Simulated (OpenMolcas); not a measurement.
# NH (imidogen): a chain of runs

Wanted: a single-point energy (UHF/6-31G*), then the energy (CASSCF(4,4)/6-31G*), then the energy (CASPT2(4,4)/6-31G*), then a single-point energy (SC-NEVPT2(4,4)/6-31G*), then the energy (MRCI(4,4)/6-31G*) of NH (imidogen). 

The results are computed with OpenMolcas 26.06.

**1. The molecule**

The species is NH (2 atoms), meant as a triplet with charge 0. SMILES: `[NH]`. The N1–H2 distance was set to 1.554 Å, away from the relaxed value.

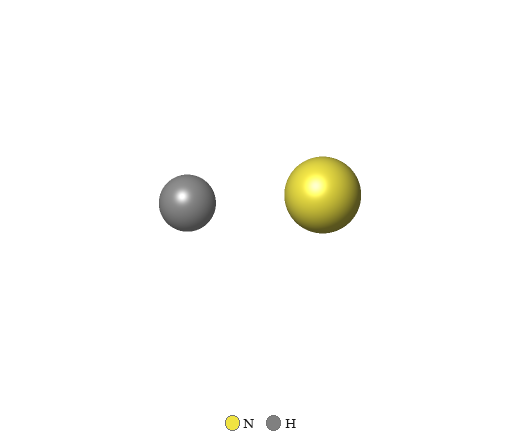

The structure, seen from a chosen angle (nitrogen yellow, hydrogen grey).

**2. A single-point energy at UHF/6-31G(d) (spherical functions) (run 1)**

File step1.inp:

```
&gateway
 baslib = $CurrDir
 coord
 2
 angstrom
 N        0.000000       0.000000      -0.518090
 H        0.000000       0.000000       1.036210
 basis = 6-31Gs
 group = NoSym

&seward

&scf
 uhf
 spin = 3
 scramble = 0.25
 prorbitals = 1 1
```

The basis set 6-31G* is read from a file made from the Basis Set Exchange's data (not shown).

Launch:

```
$ export MOLCAS_MEM=1860
$ pymolcas step1.inp > step1.log
```

Standard output:

```text
--- Start Module: gateway ---
[...]
--- Stop Module: gateway /rc=_RC_ALL_IS_WELL_ ---
--- Start Module: seward ---
[...]
      Basis functions           16
--- Stop Module: seward /rc=_RC_ALL_IS_WELL_ ---
--- Start Module: scf ---
[...]
       Convergence after  20 Iterations
[...]
::    Total SCF energy                                -54.8940796619
[...]
      Total spin, S                                     1.1587531514
[...]
      Total electronic charge=    8.000000
      Total            charge=   -0.000000
[...]
      Dipole Moment (debye):
      Origin of the operator (angstrom)=    0.0000    0.0000   -0.4137
                   X= -2.9985E-07               Y=  2.6026E-07               Z=  6.1245E-01           Total=  6.1245E-01
      Quadrupole Moment (debye*angstrom):
[...]
--- Stop Module: scf /rc=_RC_ALL_IS_WELL_ ---
[...]
```

Wall time 1.3 s (1 thread of Intel Xeon 6975P-C (Granite Rapids), shared host); peak memory 0.37 GiB.

**3. A single-point energy at CASSCF(4,4)/6-31G(d) (spherical functions) (run 2)**

File step2.inp:

```
&GATEWAY
  BasLib
  $CurrDir
  Coord
  2
  angstrom
  N        0.000000       0.000000      -0.518090
  H        0.000000       0.000000       1.036210
  Basis
  6-31Gs
  Group
  NoSym

&SEWARD

&RASSCF
  FileOrb
  $CurrDir/step1.UnaOrb
  Spin
  3
  Nactel
  4 0 0
  Inactive
  2
  Ras2
  4
  OrbListing
  Nothing
```

The basis set 6-31G* is read from a file made from the Basis Set Exchange's data (not shown).

Launch:

```
$ export MOLCAS_MEM=1860
$ pymolcas step2.inp > step2.log
```

Standard output:

```text
--- Start Module: gateway ---
[...]
--- Stop Module: gateway /rc=_RC_ALL_IS_WELL_ ---
--- Start Module: seward ---
[...]
      Basis functions           16
--- Stop Module: seward /rc=_RC_ALL_IS_WELL_ ---
--- Start Module: rasscf ---
[...]
      Number of active orbitals                  4
[...]
      Spin quantum number                      1.0
[...]
      Active orbitals                            4
[...]
      Number of CSFs                            15
[...]
      Number of root(s) required                 1
[...]
      Convergence after 10 iterations
[...]
      printout of CI-coefficients larger than  0.05 for root  1
      energy=     -54.921669
      conf/sym  1111     Coeff  Weight
             1  2uu0  -0.94370 0.89057
             6  uduu   0.14076 0.01981
             9  uudu  -0.08127 0.00660
            10  uuud  -0.11493 0.01321
            15  0uu2   0.26420 0.06980
      Natural orbitals and occupation numbers for root  1
      sym 1:   1.820774   1.000000   1.000000   0.179226
      ************************************************************************************************************************
      *                                                    Final results                                                     *
[...]
::    RASSCF root number  1 Total energy:    -54.92166930
[...]
      Total electronic charge=    8.000000
      Total            charge=   -0.000000
[...]
      Dipole Moment (debye):
      Origin of the operator (angstrom)=    0.0000    0.0000   -0.4137
                   X=  2.6992E-07               Y= -1.2541E-07               Z=  7.5774E-01           Total=  7.5774E-01
      Quadrupole Moment (debye*angstrom):
[...]
--- Stop Module: rasscf /rc=_RC_ALL_IS_WELL_ ---
[...]
```

Wall time 1.3 s (1 thread of Intel Xeon 6975P-C (Granite Rapids), shared host); peak memory 0.37 GiB.

**4. A single-point energy at CASPT2(4,4)/6-31G(d) (spherical functions) (run 3)**

File step3.input:

```
* HN CASPT2

&GATEWAY
  BasLib=$CurrDir
  Coord
  2
  angstrom
  N        0.000000       0.000000      -0.518090
  H        0.000000       0.000000       1.036210
  Basis=6-31Gs
  Group=NoSym

&SEWARD

&RASSCF
  FileOrb=$CurrDir/step2.RasOrb
  Spin=3
  Nactel=4 0 0
  Inactive=2
  Ras2=4
  OrbListing=Nothing

&CASPT2
  Imaginary=0.1
  Frozen=1
```

The basis set 6-31G* is read from a file made from the Basis Set Exchange's data (not shown).

Launch:

```
$ export MOLCAS_MEM=1860
$ pymolcas step3.input > step3.log
```

Standard output:

```text
--- Start Module: gateway ---
[...]
--- Stop Module: gateway /rc=_RC_ALL_IS_WELL_ ---
[...]
      Basis functions           16
[...]
--- Start Module: rasscf ---
[...]
      Number of active orbitals                  4
[...]
      Spin quantum number                      1.0
[...]
      Active orbitals                            4
[...]
      Number of CSFs                            15
[...]
      Number of root(s) required                 1
[...]
      Convergence after  4 iterations
[...]
      printout of CI-coefficients larger than  0.05 for root  1
      energy=     -54.921669
      conf/sym  1111     Coeff  Weight
             1  2uu0  -0.94370 0.89057
             6  uduu   0.14076 0.01981
             9  uudu  -0.08127 0.00660
            10  uuud  -0.11493 0.01321
            15  0uu2   0.26420 0.06980
      Natural orbitals and occupation numbers for root  1
      sym 1:   1.820774   1.000000   1.000000   0.179226
      ************************************************************************************************************************
      *                                                    Final results                                                     *
[...]
::    RASSCF root number  1 Total energy:    -54.92166930
[...]
      Total electronic charge=    8.000000
      Total            charge=   -0.000000
[...]
      Dipole Moment (debye):
      Origin of the operator (angstrom)=    0.0000    0.0000   -0.4137
                   X=  1.0800E-07               Y= -5.0277E-08               Z=  7.5774E-01           Total=  7.5774E-01
      Quadrupole Moment (debye*angstrom):
[...]
--- Stop Module: rasscf /rc=_RC_ALL_IS_WELL_ ---
--- Start Module: caspt2 ---
[...]
 ###    WARNING: User changed nr of frozen orbitals.                         ###
 ###############################################################################
[...]
      E2 (Variational):          -0.0846056168
      Total energy:             -55.0062749161
[...]
      Reference weight:           0.97375
[...]
::    CASPT2 Root  1     Total energy:    -55.00627492
[...]
--- Stop Module: caspt2 /rc=_RC_ALL_IS_WELL_ ---
[...]
```

Run time: 1.3 s. Hardware: 1 thread of Intel Xeon 6975P-C (Granite Rapids), shared host; peak memory 0.37 GiB.

**5. The energy at SC-NEVPT2(4,4)/6-31G(d) (spherical functions) (run 4)**

File step4.inp:

```
>>> EXPORT MOLCAS_PRINT=2
&GATEWAY
BASLIB=$CurrDir
COORD
2
angstrom
N        0.000000       0.000000      -0.518090
H        0.000000       0.000000       1.036210
BASIS=6-31Gs
GROUP=NoSym
&SEWARD
&RASSCF
FILEORB=$CurrDir/step2.RasOrb
SPIN=3
NACTEL=4 0 0
INACTIVE=2
RAS2=4
ORBLISTING=Nothing
&CASPT2
SC-NEVPT2
FROZEN=1
```

The basis set 6-31G* is read from a file made from the Basis Set Exchange's data (not shown).

Launch:

```
$ export MOLCAS_MEM=1860
$ pymolcas step4.inp > step4.log
```

Standard output:

```text
--- Start Module: gateway ---
[...]
--- Stop Module: gateway /rc=_RC_ALL_IS_WELL_ ---
[...]
      Basis functions           16
[...]
--- Start Module: rasscf ---
[...]
      Number of active orbitals                  4
[...]
      Spin quantum number                      1.0
[...]
      Active orbitals                            4
[...]
      Number of CSFs                            15
[...]
      Number of root(s) required                 1
[...]
      Convergence after  4 iterations
[...]
      printout of CI-coefficients larger than  0.05 for root  1
      energy=     -54.921669
      conf/sym  1111     Coeff  Weight
             1  2uu0  -0.94370 0.89057
             6  uduu   0.14076 0.01981
             9  uudu  -0.08127 0.00660
            10  uuud  -0.11493 0.01321
            15  0uu2   0.26420 0.06980
      Natural orbitals and occupation numbers for root  1
      sym 1:   1.820774   1.000000   1.000000   0.179226
      ************************************************************************************************************************
      *                                                    Final results                                                     *
[...]
::    RASSCF root number  1 Total energy:    -54.92166930
[...]
      Total electronic charge=    8.000000
      Total            charge=   -0.000000
[...]
      Dipole Moment (debye):
      Origin of the operator (angstrom)=    0.0000    0.0000   -0.4137
                   X=  1.0800E-07               Y= -5.0277E-08               Z=  7.5774E-01           Total=  7.5774E-01
      Quadrupole Moment (debye*angstrom):
[...]
--- Stop Module: rasscf /rc=_RC_ALL_IS_WELL_ ---
--- Start Module: caspt2 ---
[...]
 ###    WARNING: User changed nr of frozen orbitals.                         ###
 ###############################################################################
[...]
      E2 (Variational):          -0.0817489042
[...]
      E2 (Variational):          -0.0814576432
      Total energy:             -55.0031269425
[...]
      Reference weight:           0.97570
[...]
::    SC-NEVPT2 Root  1     Total energy:    -55.00312694
[...]
--- Stop Module: caspt2 /rc=_RC_ALL_IS_WELL_ ---
[...]
```

Run time: 1.6 s. Hardware: 1 thread of Intel Xeon 6975P-C (Granite Rapids), shared host; peak memory 0.37 GiB.

**6. The energy at MRCI(4,4)/6-31G(d) (spherical functions) (run 5)**

File step5.input:

```
* HN MRCI

&GATEWAY
  BasLib = $CurrDir
  Coord
  2
  angstrom
  N        0.000000       0.000000      -0.518090
  H        0.000000       0.000000       1.036210
  Basis = 6-31Gs
  Group = NoSym

&SEWARD

&RASSCF
  FileOrb = $CurrDir/step2.RasOrb
  Spin = 3
  Nactel = 4 0 0
  Inactive = 2
  Ras2 = 4
  OrbListing = Nothing

&MOTRA
  LumOrb
  Frozen = 1

&GUGA
  Electrons = 6
  Spin = 3
  Inactive = 1
  Active = 4
  CIAll = 1

&MRCI
  SDCI
```

The basis set 6-31G* is read from a file made from the Basis Set Exchange's data (not shown).

Launch:

```
$ export MOLCAS_MEM=1860
$ pymolcas step5.input > step5.log
```

Standard output:

```text
--- Start Module: gateway ---
[...]
--- Stop Module: gateway /rc=_RC_ALL_IS_WELL_ ---
[...]
      Basis functions           16
[...]
      Number of active orbitals                  4
[...]
      Spin quantum number                      1.0
[...]
      Active orbitals                            4
[...]
      Number of CSFs                            15
[...]
      Number of root(s) required                 1
[...]
      Convergence after  4 iterations
[...]
      printout of CI-coefficients larger than  0.05 for root  1
      energy=     -54.921669
      conf/sym  1111     Coeff  Weight
             1  2uu0  -0.94370 0.89057
             6  uduu   0.14076 0.01981
             9  uudu  -0.08127 0.00660
            10  uuud  -0.11493 0.01321
            15  0uu2   0.26420 0.06980
      Natural orbitals and occupation numbers for root  1
      sym 1:   1.820774   1.000000   1.000000   0.179226
      ************************************************************************************************************************
      *                                                    Final results                                                     *
[...]
::    RASSCF root number  1 Total energy:    -54.92166930
[...]
      Dipole Moment (debye):
      Origin of the operator (angstrom)=    0.0000    0.0000   -0.4137
                   X=  1.0800E-07               Y= -5.0277E-08               Z=  7.5774E-01           Total=  7.5774E-01
      Quadrupole Moment (debye*angstrom):
[...]
      *** WARNING: Default frozen orbitals is overwritten by user input.
      *** Default values:   1
[...]
--- Start Module: guga ---
[...]
--- Stop Module: guga /rc=_RC_ALL_IS_WELL_ ---
--- Start Module: mrci ---
[...]
       (But an ACPF correction will be computed)
       USE THE DEFAULT ACPF G-VALUE GFAC=  0.33333333333333331
[...]
                      CI ENERGY:   -55.01795125
[...]
                ACPF CORRECTION:    -0.00224420
[...]
      Total electronic charge=    8.000000
      Total            charge=   -0.000000
[...]
     ACPF CORRECTION:     -0.00224420
[...]
  CI State   1     Total energy:    -55.01795125     QDav:     -0.00340600     QACPF:     -0.00224420
[...]
--- Stop Module: mrci /rc=_RC_ALL_IS_WELL_ ---
[...]
```

Wall time 1.5 s (1 thread of Intel Xeon 6975P-C (Granite Rapids), shared host); peak memory 0.37 GiB.

**7. Results**

| quantity | value |
| --- | --- |
| run 1, UHF/6-31G*: total energy | -54.89408 Eh |
| run 1, UHF/6-31G*: dipole moment | 0.61 D |
| run 1, UHF/6-31G*: HOMO energy (highest over α and β) | -12.57 eV |
| run 1, UHF/6-31G*: LUMO energy (lowest over α and β) | 3.71 eV |
| run 1, UHF/6-31G*: ⟨S²⟩ | 2.501 |
| run 2, CASSCF(4,4)/6-31G*: total energy | -54.92167 Eh |
| run 2, CASSCF(4,4)/6-31G*: dipole moment (CASSCF density) | 0.76 D |
| run 3, CASPT2(4,4)/6-31G*: total energy | -55.00627 Eh |
| run 3, CASPT2(4,4)/6-31G*: dipole moment (CASSCF density) | 0.76 D |
| run 4, SC-NEVPT2(4,4)/6-31G*: total energy | -55.00313 Eh |
| run 4, SC-NEVPT2(4,4)/6-31G*: dipole moment (CASSCF density) | 0.76 D |
| run 5, MRCI(4,4)/6-31G*: total energy | -55.01795 Eh |
| run 5, MRCI(4,4)/6-31G*: dipole moment (CASSCF density) | 0.76 D |

In words: ⟨S²⟩ (run 1, UHF/6-31G*) is 2.50 where a pure triplet has 2.00: the reference is spin-contaminated.
